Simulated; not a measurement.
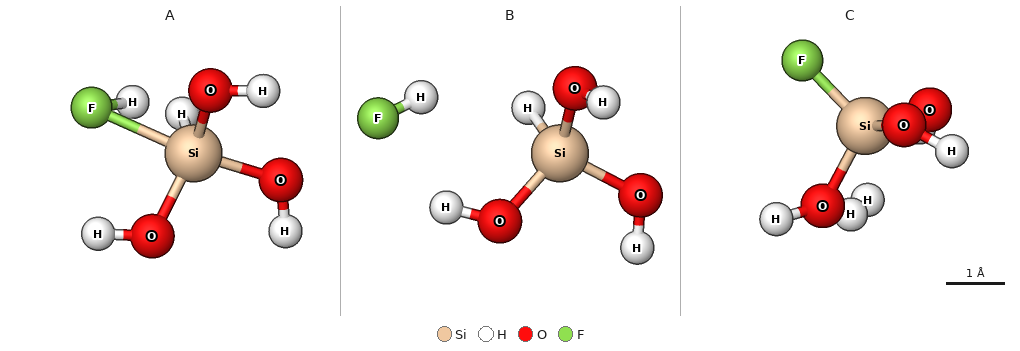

Three geometries of SiH$_{5}$O$_{3}$F: a saddle point and the two minima that it joins, in shuffled order. The picture is a ball-and-stick view, seen at a tilt. Sticks join atoms that are closer than about 1.2 times the sum of their covalent radii (a little more with hydrogen).

Stationary points at PBE0-D4/def2-TZVP, single-point energies with CCSD(T)/CBS, SPW92 (LDA), BHLYP-D4 (def2-TZVPP where no basis is named). The energies are electronic, without zero-point or thermal terms, and both ends are the minima reached downhill from the saddle, with any fragments still in contact. CCSD(T)/CBS stands for a frozen-core estimate: MP2 correlation extrapolated from def2-TZVPP and def2-QZVPP, CCSD(T) minus MP2 from the smaller set.

**Which frame is the transition state, what reaction does it lead through, and what barrier is to be expected?**

Frame A is the saddle point. Counted by bonded pieces, B holds HF + SiH₄O₃ and C holds H₂ + SiH₃O₃F. From B over the saddle to C, bonds form: F–Si (3.28 → 1.96 → 1.58 Å), H–H (1.89 → 0.98 → 0.75 Å). Bonds break: H–Si (1.49 → 1.67 → 3.48 Å), F–H (0.93 → 1.20 → 4.67 Å). The saddle has one imaginary mode, 941i cm⁻¹. With CCSD(T)/CBS the barrier is 128.8 kJ/mol from B and 258.3 kJ/mol from C, and C lies 129.5 kJ/mol below B.

| level | barrier from B (kJ/mol) | barrier from C (kJ/mol) | C less B (kJ/mol) |
| --- | --- | --- | --- |
| CCSD(T)/CBS | 128.8 | 258.3 | −129.5 |
| SPW92 (LDA) | 67.8 | 178.7 | −110.9 |
| BHLYP-D4 | 142.2 | 274.5 | −132.2 |

Against CCSD(T)/CBS, BHLYP-D4 comes closest on the barrier from B (+13.4 kJ/mol) and SPW92 (LDA) misses most (−61.0 kJ/mol).

Timing: 9 of the runs behind this (inputs of 10 atoms) took 0.85 to 97 s of wall time each (median 1.9 s), on 4 threads of Arm Neoverse V2. Of these: BHLYP-D4/def2-TZVPP (3 runs), 1.7 to 1.9 s each; PBE0-D4/def2-TZVP vibrational analysis (3 runs), 83 to 97 s each. Launch command: `dft run in.yaml --threads 4 --pin off --events-out ev --progress --plain --max-ram 9574MiB`. Each time covers all that its run computed. The hosts were shared, and the program was a development build.
